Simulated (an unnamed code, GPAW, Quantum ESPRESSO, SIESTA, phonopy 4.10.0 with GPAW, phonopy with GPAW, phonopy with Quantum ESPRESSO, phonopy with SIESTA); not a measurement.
# Li3TeI (Pm-3m): modes at Γ in several programs, part 2 of 3

Is this structure of Li3TeI (Pm-3m) stable at the zone centre, and do the programs agree?

Quantum ESPRESSO 7.5; DFT LDA, scalar-relativistic, plane waves, JTH PAW pseudopotentials (first level; the others are named where they enter).

So far, highest optical zone-centre mode (no LO-TO term) (cm⁻¹): step 5 (from forces to phonons, Quantum ESPRESSO LDA (own cell)) 499.

The structure was built from a prototype and need not be the compound's stable phase.

**7. Forces on displaced atoms, GPAW LDA (own cell)**

Level of this step: DFT LDA, scalar-relativistic, plane waves, GPAW PAW setups (GPAW).

forces.py

```python
import os
import numpy as np
from ase.io import read, write
from gpaw import GPAW, PW, FermiDirac
from glob import glob
from ase.parallel import parprint, world

def calculator(label):
    return GPAW(mode=PW(650), xc='LDA', kpts={'size': (4, 4, 4), 'gamma': True}, occupations=FermiDirac(0.01),
                convergence={'forces': 1e-4, 'density': 1e-7}, maxiter=200, txt=label + '.txt')

forces = []
for name in sorted(glob('POSCAR-*')):
    atoms = read(name, format='vasp')
    atoms.calc = calculator(name.replace('POSCAR', 'disp'))
    forces.append(atoms.get_forces())
    parprint(name, 'energy', round(atoms.get_potential_energy(), 6), 'eV  largest force', round(float(abs(forces[-1]).max()), 5), 'eV/A', flush=True)
if world.rank == 0:
    np.save('forces.npy', np.array(forces))
```

POSCAR

```
I  Te Li
 1.0000000000000000
     5.1416155000000030    0.0000000000000000    0.0000000000000000
     0.0000000000000000    5.1416155000000030    0.0000000000000000
     0.0000000000000000    0.0000000000000000    5.1416155000000030
 I   Te  Li 
   1   1   3
Direct
  0.0000000000000000  0.0000000000000000  0.0000000000000000
  0.5000000000000000  0.5000000000000000  0.5000000000000000
  0.5000000000000000  0.5000000000000000  0.0000000000000000
  0.5000000000000000  0.0000000000000000  0.5000000000000000
  0.0000000000000000  0.5000000000000000  0.5000000000000000
```

displace.py

```python
import phonopy
from phonopy.interface.calculator import read_crystal_structure, write_supercells_with_displacements

cell, info = read_crystal_structure('POSCAR', interface_mode='vasp')
ph = phonopy.Phonopy(cell, supercell_matrix=[1, 1, 1], primitive_matrix='P')
ph.generate_displacements(distance=0.01)
write_supercells_with_displacements('vasp', ph.supercell, ph.supercells_with_displacements)
ph.save('phonopy_disp.yaml')
print(len(ph.supercells_with_displacements), 'displaced supercells of', len(ph.supercell), 'atoms')
```

Command:

```sh
$ python displace.py
$ mpirun -n 2 gpaw python forces.py
```

What it wrote:

```text
POSCAR-001 energy -16.658941 eV  largest force 0.00814 eV/A
POSCAR-002 energy -16.658645 eV  largest force 0.06001 eV/A
POSCAR-003 energy -16.658808 eV  largest force 0.0429 eV/A
```

Numbers from this step:

```
net force left over, by displaced cell : 0, 0, 0 eV/Å
```

The largest force components lie between 0.0081 and 0.060 eV/Å. The forces are taken at 650 eV, well under the cutoff of the relaxation, so they carry a larger basis error.

**8. Force constants by phonopy, GPAW LDA (own cell)**

phonons.py

```python
import numpy as np
import phonopy

ph = phonopy.load('phonopy_disp.yaml', produce_fc=False, is_nac=False)
f = np.load('forces.npy')
ph.forces = f - f.mean(axis=1, keepdims=True)
ph.produce_force_constants()
ph.symmetrize_force_constants()
ph.run_qpoints([[0, 0, 0]])
print('THz', np.round(ph.qpoints.frequencies[0], 3))
ph.set_irreps([0, 0, 0], degeneracy_tolerance=0.05)
ph.show_irreps()
```

Command:

```sh
$ python phonons.py
```

What it wrote:

```text
THz [-4.566 -4.566 -4.566 -4.537 -4.537 -4.537 -0.     0.     0.     1.61
  1.61   1.61  14.973 14.973 14.973]

-------------------------------
  Irreducible representations
-------------------------------
q-point: [0. 0. 0.]
Point group: m-3m
Point group at q-point: m-3m

Original rotation matrices:

     1         2         3         4         5         6
 --------  --------  --------  --------  --------  --------
  1  0  0  -1  0  0   0 -1  0   0  1  0  -1  0  0   1  0  0
  0  1  0   0 -1  0   1  0  0  -1  0  0   0 -1  0   0  1  0
  0  0  1   0  0 -1   0  0  1   0  0 -1   0  0  1   0  0 -1

     7         8         9        10        11        12
 --------  --------  --------  --------  --------  --------
  0  1  0   0 -1  0   1  0  0  -1  0  0   0 -1  0   0  1  0
 -1  0  0   1  0  0   0 -1  0   0  1  0  -1  0  0   1  0  0
  0  0  1   0  0 -1   0  0 -1   0  0  1   0  0 -1   0  0  1

    13        14        15        16        17        18
 --------  --------  --------  --------  --------  --------
 -1  0  0   1  0  0   0  1  0   0 -1  0   0  0  1   0  0 -1
  0  1  0   0 -1  0   1  0  0  -1  0  0   1  0  0  -1  0  0
  0  0 -1   0  0  1   0  0 -1   0  0  1   0  1  0   0 -1  0

    19        20        21        22        23        24
 --------  --------  --------  --------  --------  --------
  0  0  1   0  0 -1   0  0  1   0  0 -1   0  0  1   0  0 -1
  0 -1  0   0  1  0  -1  0  0   1  0  0   0  1  0   0 -1  0
  1  0  0  -1  0  0   0 -1  0   0  1  0  -1  0  0   1  0  0

    25        26        27        28        29        30
 --------  --------  --------  --------  --------  --------
  0  0 -1   0  0  1   0  0 -1   0  0  1   0  0 -1   0  0  1
  1  0  0  -1  0  0   0 -1  0   0  1  0  -1  0  0   1  0  0
  0 -1  0   0  1  0  -1  0  0   1  0  0   0  1  0   0 -1  0

    31        32        33        34        35        36
 --------  --------  --------  --------  --------  --------
  0  0 -1   0  0  1   0  1  0   0 -1  0   1  0  0  -1  0  0
[...]
37        38        39        40        41        42
 --------  --------  --------  --------  --------  --------
[...]
43        44        45        46        47        48
 --------  --------  --------  --------  --------  --------
[...]
Transformation matrix:

 1.000  0.000  0.000
 0.000  1.000  0.000
 0.000  0.000  1.000

Rotation matrices after transformation matrix:

     E         i        C4        S4       C4^2       sgh
 --------  --------  --------  --------  --------  --------
[...]
C4        S4       C4^2       sgh       C2        sgd
 --------  --------  --------  --------  --------  --------
[...]
C4^2       sgh       C2        sgd       C3        S6
 --------  --------  --------  --------  --------  --------
[...]
C2        sgd       C3        S6        C4        S4
 --------  --------  --------  --------  --------  --------
[...]
C3        S6        C2        sgd       C3        S6
 --------  --------  --------  --------  --------  --------
[...]
C4        S4        C3        S6        C4        S4
 --------  --------  --------  --------  --------  --------
[...]
0  1  0   0 -1  0   0  0  1   0  0 -1   0  0  1   0  0 -1
  1  0  0  -1  0  0   1  0  0  -1  0  0   0 -1  0   0  1  0

    C3        S6        C2        sgd       C3        S6
 --------  --------  --------  --------  --------  --------
  0 -1  0   0  1  0  -1  0  0   1  0  0   0 -1  0   0  1  0
  0  0  1   0  0 -1   0  0  1   0  0 -1   0  0 -1   0  0  1
 -1  0  0   1  0  0   0  1  0   0 -1  0   1  0  0  -1  0  0

    C2        sgd       C3        S6        C4        S4
 --------  --------  --------  --------  --------  --------
 -1  0  0   1  0  0   0  1  0   0 -1  0   1  0  0  -1  0  0
  0  0 -1   0  0  1   0  0 -1   0  0  1   0  0 -1   0  0  1
  0 -1  0   0  1  0  -1  0  0   1  0  0   0  1  0   0 -1  0

Character table:

  1 (  -4.566): Not found. Try adjusting tolerance value in IRREPS.
    ( 6,   0.0) ( 6, 180.0) ( 0,   0.0) ( 0,   0.0) ( 2, 180.0) ( 2,   0.0)
    ( 0,   0.0) ( 0,   0.0) ( 2, 180.0) ( 2,   0.0) ( 0,   0.0) ( 0,   0.0)
    ( 2, 180.0) ( 2,   0.0) ( 0,   0.0) ( 0,   0.0) ( 0,   0.0) ( 0,   0.0)
    ( 0,   0.0) ( 0,   0.0) ( 0,   0.0) ( 0,   0.0) ( 0,   0.0) ( 0,   0.0)
    ( 0,   0.0) ( 0,   0.0) ( 0,   0.0) ( 0,   0.0) ( 0,   0.0) ( 0,   0.0)
    ( 0,   0.0) ( 0,   0.0) ( 0,   0.0) ( 0,   0.0) ( 0,   0.0) ( 0,   0.0)
    ( 0,   0.0) ( 0,   0.0) ( 0,   0.0) ( 0,   0.0) ( 0,   0.0) ( 0,   0.0)
    ( 0,   0.0) ( 0,   0.0) ( 0,   0.0) ( 0,   0.0) ( 0,   0.0) ( 0,   0.0)

  7 (  -0.000): T1u
    ( 3,   0.0) ( 3, 180.0) ( 1,   0.0) ( 1, 180.0) ( 1, 180.0) ( 1,   0.0)
    ( 1,   0.0) ( 1, 180.0) ( 1, 180.0) ( 1,   0.0) ( 1, 180.0) ( 1,   0.0)
    ( 1, 180.0) ( 1,   0.0) ( 1, 180.0) ( 1,   0.0) ( 0,   0.0) ( 0,   0.0)
    ( 1, 180.0) ( 1,   0.0) ( 0,   0.0) ( 0,   0.0) ( 1,   0.0) ( 1, 180.0)
    ( 0,   0.0) ( 0,   0.0) ( 1, 180.0) ( 1,   0.0) ( 0,   0.0) ( 0,   0.0)
    ( 1,   0.0) ( 1, 180.0) ( 0,   0.0) ( 0,   0.0) ( 1,   0.0) ( 1, 180.0)
    ( 0,   0.0) ( 0,   0.0) ( 1, 180.0) ( 1,   0.0) ( 0,   0.0) ( 0,   0.0)
    ( 1, 180.0) ( 1,   0.0) ( 0,   0.0) ( 0,   0.0) ( 1,   0.0) ( 1, 180.0)

 10 (   1.610): T1u
[...]
13 (  14.973): T1u
    ( 3,   0.0) ( 3, 180.0) ( 1,   0.0) ( 1, 180.0) ( 1, 180.0) ( 1,   0.0)
    ( 1,   0.0) ( 1, 180.0) ( 1, 180.0) ( 1,   0.0) ( 1, 180.0) ( 1,   0.0)
    ( 1, 180.0) ( 1,   0.0) ( 1, 180.0) ( 1,   0.0) ( 0,   0.0) ( 0,   0.0)
    ( 1, 180.0) ( 1,   0.0) ( 0,   0.0) ( 0,   0.0) ( 1,   0.0) ( 1, 180.0)
    ( 0,   0.0) ( 0,   0.0) ( 1, 180.0) ( 1,   0.0) ( 0,   0.0) ( 0,   0.0)
    ( 1,   0.0) ( 1, 180.0) ( 0,   0.0) ( 0,   0.0) ( 1,   0.0) ( 1, 180.0)
    ( 0,   0.0) ( 0,   0.0) ( 1, 180.0) ( 1,   0.0) ( 0,   0.0) ( 0,   0.0)
    ( 1, 180.0) ( 1,   0.0) ( 0,   0.0) ( 0,   0.0) ( 1,   0.0) ( 1, 180.0)
```

Numbers from this step:

```
highest optical zone-centre mode (no LO-TO term) : 499.4 cm⁻¹
lowest optical zone-centre mode                  : -152.3 cm⁻¹
```

No LO-TO term; unit eigenvectors of the mass-weighted matrix. Modes at Γ, with each element's share of the kinetic energy (negative means imaginary):

```csv
mode,frequency (cm⁻¹),I %,Te %,Li %
1,-152.3,0,0,100
2,-152.3,0,0,100
3,-152.3,0,0,100
4,-151.3,5,1,94
5,-151.3,5,1,94
6,-151.3,5,1,94
7,0.0,46,46,8
8,0.0,46,46,8
9,0.0,46,46,8
10,53.7,49,48,3
11,53.7,49,48,3
12,53.7,49,48,3
13,499.4,0,5,95
14,499.4,0,5,95
15,499.4,0,5,95
```

The highest optical mode goes from 499.3 cm⁻¹ in the first level to 499.4 cm⁻¹, in a cell 0.6 % larger.

**9. Side by side: Quantum ESPRESSO LDA JTH PAW 50 (own cell) and GPAW LDA 650 (own cell)**

Modes are matched by rank at each shared wavevector, so modes of unlike symmetry can be paired where their order differs.

Numbers from this step:

```
root-mean-square difference : 0.96 cm⁻¹
largest difference          : 1.69 cm⁻¹
```

Mode numbers are those of the first run; the acoustic modes at Γ are left out. Frequencies side by side, by row:

```csv
q (reciprocal lattice),mode,Quantum ESPRESSO LDA JTH PAW 50 (own cell) (cm⁻¹),GPAW LDA 650 (own cell) (cm⁻¹)
0 0 0,1,-153.2,-152.3
0 0 0,2,-153.2,-152.3
0 0 0,3,-153.2,-152.3
0 0 0,4,-153,-151.3
0 0 0,5,-153,-151.3
0 0 0,6,-153,-151.3
0 0 0,10,53.47,53.69
0 0 0,11,53.47,53.69
0 0 0,12,53.47,53.69
0 0 0,13,499.3,499.4
0 0 0,14,499.3,499.4
0 0 0,15,499.3,499.4
```

The largest difference on the solved modes is 1.69 cm⁻¹, 0.34 % of the first level's highest frequency.

**10. Forces on displaced atoms, GPAW LDA dzp**

Atomic orbitals (dzp) on a grid make a smaller and less complete basis than plane waves.

This step: DFT LDA, scalar-relativistic, numerical atomic orbitals (dzp), GPAW PAW setups (GPAW 26.7.0).

Changes to forces.py since step 7:

```diff
@@ -3,3 +3,3 @@
 from ase.io import read, write
-from gpaw import GPAW, PW, FermiDirac
+from gpaw import GPAW, FermiDirac
 from glob import glob
@@ -8,4 +8,4 @@
 def calculator(label):
-    return GPAW(mode=PW(650), xc='LDA', kpts={'size': (4, 4, 4), 'gamma': True}, occupations=FermiDirac(0.01),
-                convergence={'forces': 1e-4, 'density': 1e-7}, maxiter=200, txt=label + '.txt')
+    return GPAW(mode='lcao', basis='dzp', h=0.14, xc='LDA', kpts={'size': (4, 4, 4), 'gamma': True},
+                occupations=FermiDirac(0.01), convergence={'density': 1e-7}, maxiter=200, txt=label + '.txt')
```

POSCAR

```
I  Te Li
 1.0000000000000000
     5.1319629000000013    0.0000000000000000    0.0000000000000000
     0.0000000000000000    5.1319629000000013    0.0000000000000000
     0.0000000000000000    0.0000000000000000    5.1319629000000013
 I   Te  Li 
   1   1   3
Direct
  0.0000000000000000  0.0000000000000000  0.0000000000000000
  0.5000000000000000  0.5000000000000000  0.5000000000000000
  0.5000000000000000  0.5000000000000000  0.0000000000000000
  0.5000000000000000  0.0000000000000000  0.5000000000000000
  0.0000000000000000  0.5000000000000000  0.5000000000000000
```

displace.py is that of step 7.

Command:

```sh
$ python displace.py
$ mpirun -n 2 gpaw python forces.py
```

What it wrote:

```text
POSCAR-001 energy -15.916668 eV  largest force 0.0079 eV/A
POSCAR-002 energy -15.916359 eV  largest force 0.06662 eV/A
POSCAR-003 energy -15.9165 eV  largest force 0.04769 eV/A
```

Worked out from the results:

- net force left over, by displaced cell: 0.00527, 0.0089, 7.00e-4 eV/Å

The largest force components lie between 0.0079 and 0.067 eV/Å. The forces don't sum to zero: up to 0.0089 eV/Å is left over, a ripple of the grid that the frequencies inherit.

**11. Force constants by phonopy, GPAW LDA dzp**

phonons.py is that of step 8.

Command:

```sh
$ python phonons.py
```

What it wrote:

```text
THz [-5.621 -5.621 -5.621 -5.282 -5.282 -5.282 -0.    -0.     0.     0.938
  0.938  0.938 15.774 15.774 15.774]

-------------------------------
  Irreducible representations
-------------------------------
q-point: [0. 0. 0.]
Point group: m-3m
Point group at q-point: m-3m

Original rotation matrices:

     1         2         3         4         5         6
 --------  --------  --------  --------  --------  --------
  1  0  0  -1  0  0   0 -1  0   0  1  0  -1  0  0   1  0  0
  0  1  0   0 -1  0   1  0  0  -1  0  0   0 -1  0   0  1  0
  0  0  1   0  0 -1   0  0  1   0  0 -1   0  0  1   0  0 -1

     7         8         9        10        11        12
 --------  --------  --------  --------  --------  --------
[...]
13        14        15        16        17        18
 --------  --------  --------  --------  --------  --------
[...]
37        38        39        40        41        42
[...]
43        44        45        46        47        48
[...]
Transformation matrix:

 1.000  0.000  0.000
 0.000  1.000  0.000
[...]
C2        sgd       C3        S6        C4        S4
[...]
C3        S6        C2        sgd       C3        S6
[...]
C4        S4        C3        S6        C4        S4
[...]
C3        S6        C2        sgd       C3        S6
 --------  --------  --------  --------  --------  --------
[...]
C2        sgd       C3        S6        C4        S4
 --------  --------  --------  --------  --------  --------
[...]
0  0 -1   0  0  1   0  0 -1   0  0  1   0  0 -1   0  0  1
  0 -1  0   0  1  0  -1  0  0   1  0  0   0  1  0   0 -1  0

Character table:

  1 (  -5.621): T1u
    ( 3,   0.0) ( 3, 180.0) ( 1,   0.0) ( 1, 180.0) ( 1, 180.0) ( 1,   0.0)
    ( 1,   0.0) ( 1, 180.0) ( 1, 180.0) ( 1,   0.0) ( 1, 180.0) ( 1,   0.0)
    ( 1, 180.0) ( 1,   0.0) ( 1, 180.0) ( 1,   0.0) ( 0,   0.0) ( 0,   0.0)
[...]
4 (  -5.282): T2u
[...]
7 (  -0.000): T1u
[...]
10 (   0.938): T1u
[...]
13 (  15.774): T1u
[...]
( 0,   0.0) ( 0,   0.0) ( 1, 180.0) ( 1,   0.0) ( 0,   0.0) ( 0,   0.0)
    ( 1, 180.0) ( 1,   0.0) ( 0,   0.0) ( 0,   0.0) ( 1,   0.0) ( 1, 180.0)
```

Worked out from the results:

```
highest optical zone-centre mode (no LO-TO term) : 526.2 cm⁻¹
lowest optical zone-centre mode                  : -187.5 cm⁻¹
```

No LO-TO term; unit eigenvectors of the mass-weighted matrix. The modes at Γ (shares of kinetic energy by element, %) (negative means imaginary):

```csv
mode,frequency (cm⁻¹),symmetry,I %,Te %,Li %
1,-187.5,T1u,3,2,95
2,-187.5,T1u,3,2,95
3,-187.5,T1u,3,2,95
4,-176.2,T2u,0,0,100
5,-176.2,T2u,0,0,100
6,-176.2,T2u,0,0,100
7,0.0,T1u,46,46,8
8,0.0,T1u,46,46,8
9,0.0,T1u,46,46,8
10,31.3,T1u,51,47,2
11,31.3,T1u,51,47,2
12,31.3,T1u,51,47,2
13,526.2,T1u,0,5,95
14,526.2,T1u,0,5,95
15,526.2,T1u,0,5,95
```

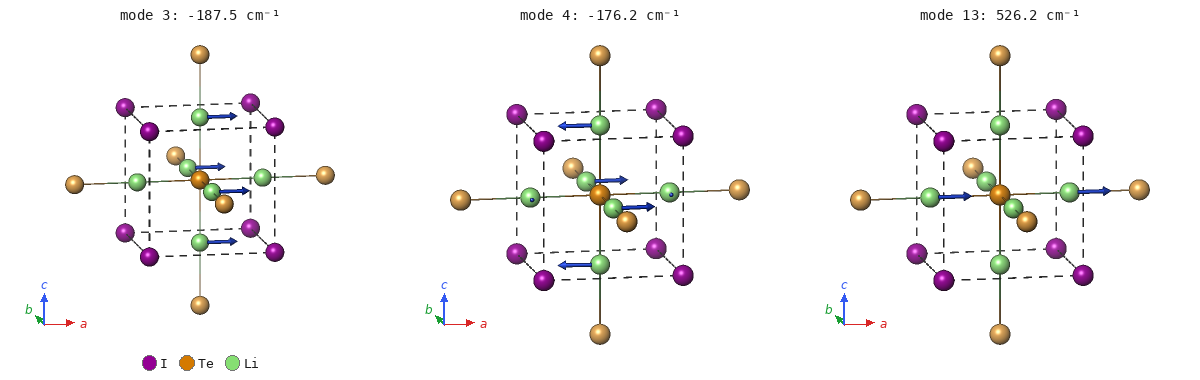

Displacement patterns of modes 3, 4 and 13 at Γ; arrows are exaggerated. Some periodic images of atoms are drawn too.

The highest optical mode goes from 499 cm⁻¹ in the first level to 526 cm⁻¹ in the same cell.

**12. The two compared: Quantum ESPRESSO LDA JTH PAW 50 (own cell) and GPAW LDA dzp**

Modes are paired by rank here, not by symmetry.

Worked out from the results:

```yaml
root_mean_square_difference: 27.05 cm⁻¹
largest_difference: 34.33 cm⁻¹
```

Mode numbers are those of the first run; the acoustic modes at Γ are left out. Frequencies side by side, by row:

```csv
q (reciprocal lattice),mode,Quantum ESPRESSO LDA JTH PAW 50 (own cell) (cm⁻¹),GPAW LDA dzp (cm⁻¹)
0 0 0,1,-153.2,-187.5
0 0 0,2,-153.2,-187.5
0 0 0,3,-153.2,-187.5
0 0 0,4,-153,-176.2
0 0 0,5,-153,-176.2
0 0 0,6,-153,-176.2
0 0 0,10,53.47,31.29
0 0 0,11,53.47,31.29
0 0 0,12,53.47,31.29
0 0 0,13,499.3,526.2
0 0 0,14,499.3,526.2
0 0 0,15,499.3,526.2
```

The largest difference on the solved modes is 34.3 cm⁻¹, 6.9 % of the first level's highest frequency, between 153i and 188i cm⁻¹ as paired by rank.

**13. Displaced cells, SIESTA PBEsol TZP**

Strictly confined atomic orbitals (TZP) keep the basis small; forces then carry an error of the basis and a ripple from the real-space grid.

This step: DFT PBEsol, numerical atomic orbitals (TZP), PseudoDojo norm-conserving pseudopotentials converted to PSML (SIESTA 5.4.2).

forces.py

```python
import os
import numpy as np
from ase.io import read, write
from ase.units import Rydberg
from ase.calculators.siesta import Siesta
from ase.calculators.siesta.parameters import Species
from glob import glob

def calculator(label):
    return Siesta(label='siesta', directory=label, command='mpirun -n 2 siesta < PREFIX.fdf > PREFIX.out', xc='PBEsol', basis_set='TZP',
                  energy_shift=0.002 * Rydberg, mesh_cutoff=800 * Rydberg, spin='non-polarized', pseudo_path=os.path.abspath('pseudo'), symlink_pseudos=True,
                  species=[Species(symbol=e, basis_set='TZP', pseudopotential=e + '.psml') for e in ['I', 'Te', 'Li']],
                  fdf_arguments={'kgrid.MonkhorstPack': ['4 0 0 0.0', '0 4 0 0.0', '0 0 4 0.0'], 'SCF.DM.Tolerance': 1e-6, 'MaxSCFIterations': 200, 'SCF.MustConverge': True,
                                 'ElectronicTemperature': '0.01 eV', 'SCF.Mixer.Weight': 0.2, 'SCF.Mixer.History': 8, 'Diag.ParallelOverK': True, 'PAO.Polarization.NonPerturbative': True,
                                 'Grid.CellSampling': ['0.5 0.5 0.0', '0.5 0.0 0.5', '0.0 0.5 0.5']})

forces = []
for name in sorted(glob('POSCAR-*')):
    atoms = read(name, format='vasp')
    atoms.calc = calculator(name.replace('POSCAR', 'disp'))
    forces.append(atoms.get_forces())
    print(name, 'energy', round(atoms.get_potential_energy(), 6), 'eV  largest force', round(float(abs(forces[-1]).max()), 5), 'eV/A', flush=True)
np.save('forces.npy', np.array(forces))
```

POSCAR is that of step 10.

displace.py is that of step 10.

Command:

```sh
$ python displace.py
$ python forces.py
```

What it wrote:

```text
POSCAR-001 energy -3788.960332 eV  largest force 0.00841 eV/A
POSCAR-002 energy -3788.960006 eV  largest force 0.06729 eV/A
POSCAR-003 energy -3788.960182 eV  largest force 0.04883 eV/A
```

Numbers from this step:

```yaml
net_force_left_over_by_displaced_cell: 3.60e-4, 9.00e-5, 3.00e-5 eV/Å
```

The largest force components lie between 0.0084 and 0.067 eV/Å.

(Continued in part 3 of 3.)

[Host names and launcher messages were left out of these logs when they were recorded.]

[Logs are printed without paths, hosts, clocks, repeated set-up lines and the standing remarks that a program may print on its own settings, such as how far it seeks lower states.]

[Hosts, paths, dates, database ids (printed as entryN), source tags and the programs' standing remarks are cut or masked in the printed files.]
